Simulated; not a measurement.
# States layer by layer in Ba/Pb(100)

The density of states of Ba/Pb(100), projected onto the atoms of each layer (PBE, 5 × 5 k-points in the plane). Symbols along the top name the layers, the dashed line is the Fermi level. The brightest or darkest 1 % of values share one colour.

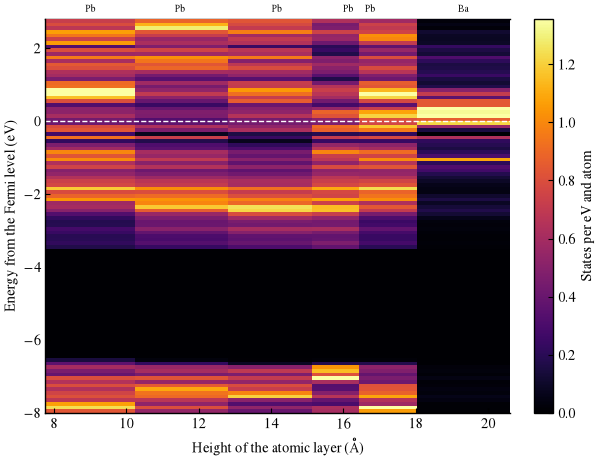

Within 1 eV of the Fermi level the Pb layer at 16.7 Å has the most states, 0.82 per eV and atom, and the Pb layer at 11.5 Å the fewest, 0.44. There is one Ba atom to 49.0 Å² of surface. Ba sits on the upper face alone, on top of metal atoms; whether it would rather sit elsewhere isn't told here. The lower face is bare. Only some of the empty bands were computed, so the map stops below the last of them and may lack states near its top. Spin–orbit coupling is left out.

The run (relaxation of atoms and DOS, PBE, BaPb16, 17 atoms, k-mesh 5×5×1, cutoff 420 eV) took 5.8 min on 4 threads of Arm Neoverse V1, shared host.
